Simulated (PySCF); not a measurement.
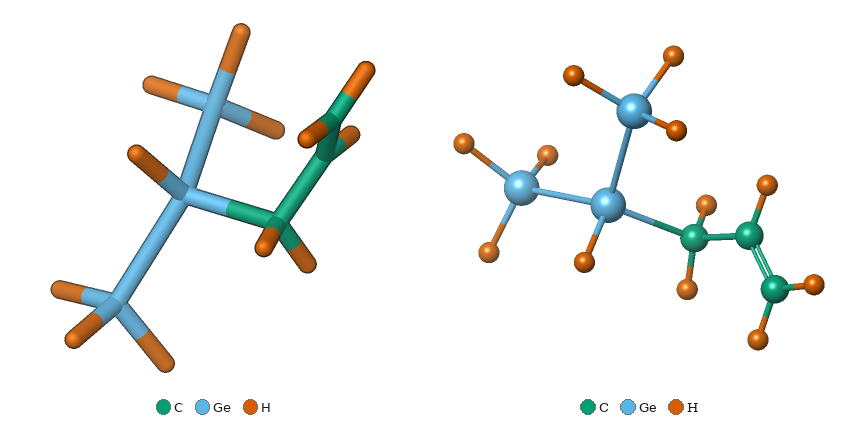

The same structure drawn twice, from different directions.

Computed geometry: GFN2-xTB optimisation. No frequency run is at hand to confirm it as a minimum.

Describe the molecule.

The molecule is C3H12Ge3. Its SMILES string is `C=C[CH2][GeH]([GeH3])[GeH3]`. Among its groups: alkene. The point group is C1. Coordination: 2 C trigonal planar; 1 C tetrahedral; 3 Ge tetrahedral.

More results for the same structure follow; atom numbers are the same in all pictures, views and colours differ.

### Shape

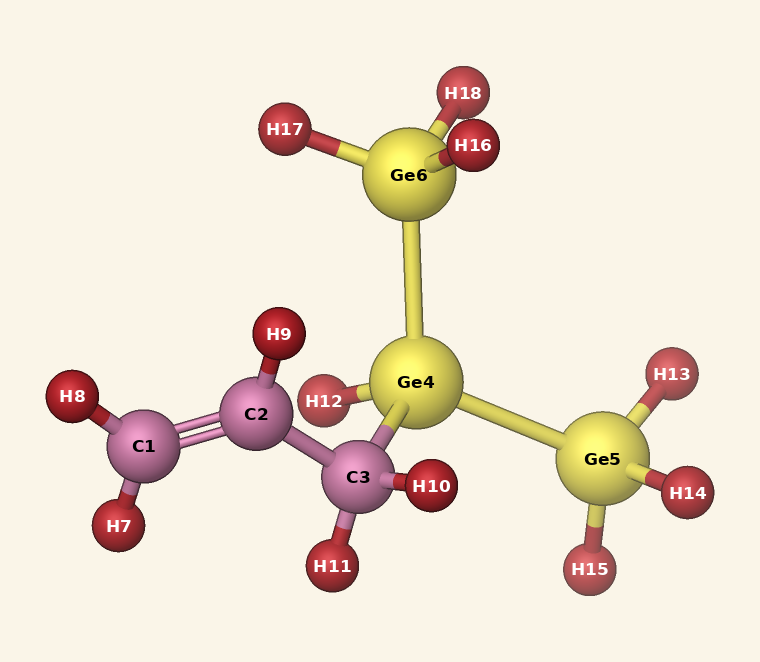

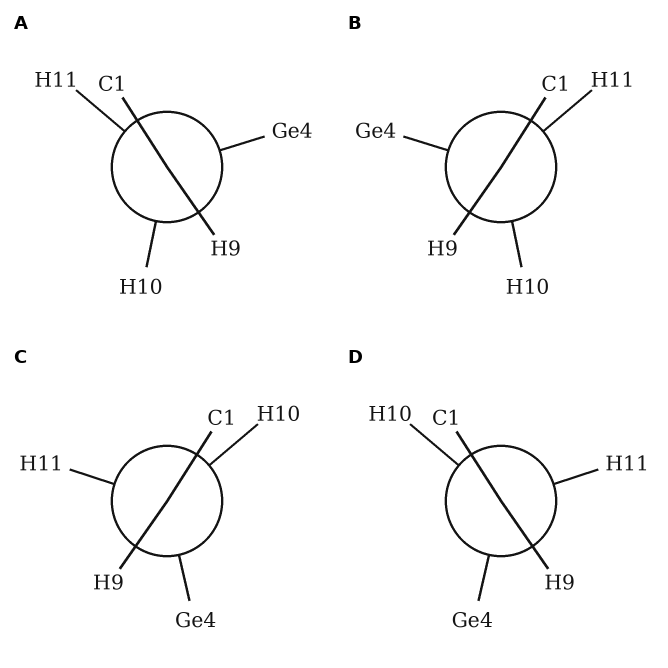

Distant atoms are faded towards the background colour. Bonds that would overlap in a projection are set slightly apart. No frequency run is at hand to confirm it as a minimum.

Which Newman projection shows the view along C2–C3, with C2 in front?

Answer. A. The torsion angle C1–C2–C3–Ge4 is 105°, anticlinal.

### Charges

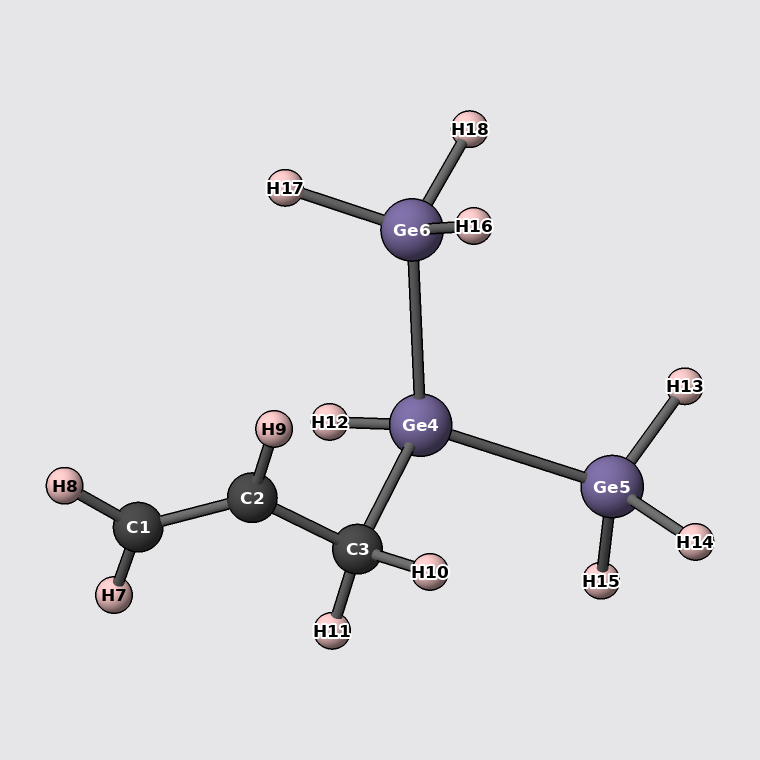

The questions are on Hirshfeld charges. No frequency run is at hand to confirm it as a minimum. Level of theory: PBE0/pcSseg-1, gas phase (PySCF 2.14.0).

Give the Hirshfeld charges atom by atom.

```json
{"atom": "C1", "value (e)": "−0.11"}
{"atom": "C2", "value (e)": "−0.04"}
{"atom": "C3", "value (e)": "−0.14"}
{"atom": "Ge4", "value (e)": "0.20"}
{"atom": "Ge5", "value (e)": "0.19"}
{"atom": "Ge6", "value (e)": "0.19"}
{"atom": "H7", "value (e)": "0.04"}
{"atom": "H8", "value (e)": "0.05"}
{"atom": "H9", "value (e)": "0.04"}
{"atom": "H10", "value (e)": "0.04"}
{"atom": "H11", "value (e)": "0.04"}
{"atom": "H12", "value (e)": "−0.07"}
{"atom": "H13", "value (e)": "−0.07"}
{"atom": "H14", "value (e)": "−0.07"}
{"atom": "H15", "value (e)": "−0.07"}
{"atom": "H16", "value (e)": "−0.07"}
{"atom": "H17", "value (e)": "−0.07"}
{"atom": "H18", "value (e)": "−0.07"}
```

### Dipole moment

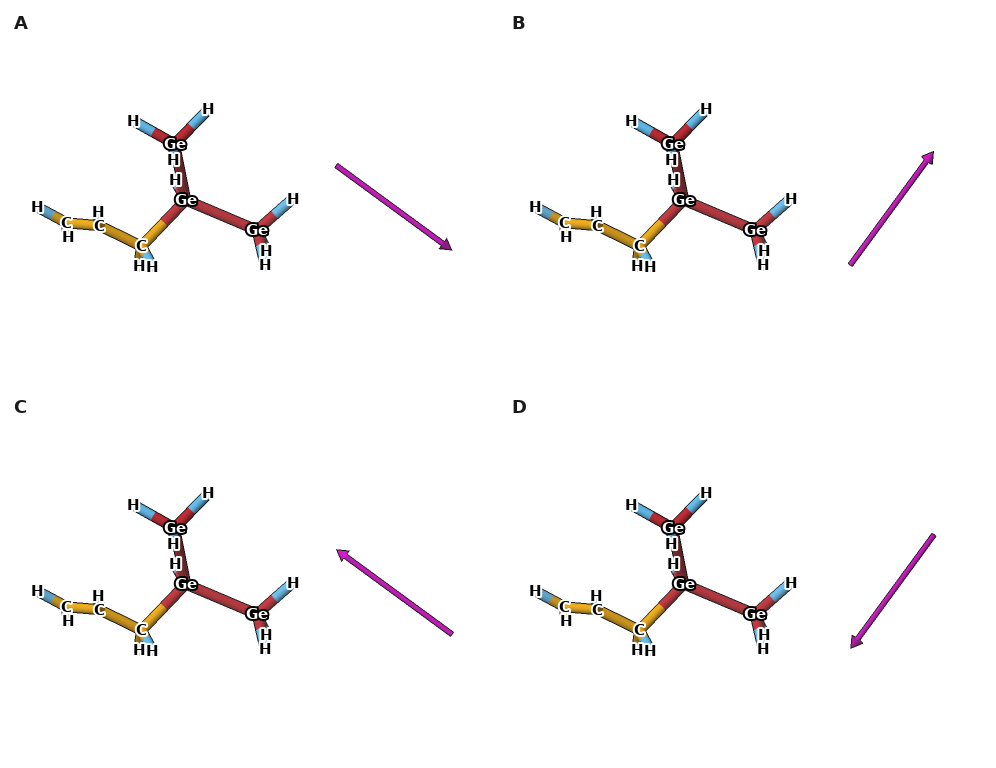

The same molecule four times, each with an arrow. No frequency run is at hand to confirm it as a minimum. Level of theory: PBE0/pcSseg-1, gas phase (PySCF 2.14.0).

Which arrow points along the dipole moment, from the negative to the positive end?

Answer. D. The dipole moment is 0.57 D.

### Quadrupole coupling

No frequency run is at hand to confirm it as a minimum. Electric field gradients from the ground-state density, PBE0/pcSseg-1 (PySCF 2.14.0), non-relativistic apart from any core potentials.

Give the largest field-gradient component, the quadrupole coupling constant and the asymmetry for 73Ge at Ge4 (Q = −196 mb), 73Ge at Ge5 (Q = −196 mb), 73Ge at Ge6 (Q = −196 mb), 2H at H7 (Q = 2.86 mb), 2H at H8 (Q = 2.86 mb), 2H at H9 (Q = 2.86 mb), 2H at H10 (Q = 2.86 mb).

| atom | V_zz (a.u.) | e²qQ/h (MHz) | η |
| --- | --- | --- | --- |
| Ge4 | −0.357 | 16.43 | 0.25 |
| Ge5 | 0.257 | −11.82 | 0.10 |
| Ge6 | 0.249 | −11.46 | 0.23 |
| H7 | 0.335 | 0.225 | 0.06 |
| H8 | 0.339 | 0.228 | 0.06 |
| H9 | 0.316 | 0.212 | 0.06 |
| H10 | 0.308 | 0.207 | 0.04 |

The geometry is semi-empirical. Around Ge such bond lengths and angles can be off by a tenth of an ångström or more and by several degrees, and values that hang on the shape move with them.

Time and hardware: the PBE0/pcSseg-1 NMR shielding run behind this (18 atoms in its input) needed 1.7 min of wall time on one thread (processor not recorded).
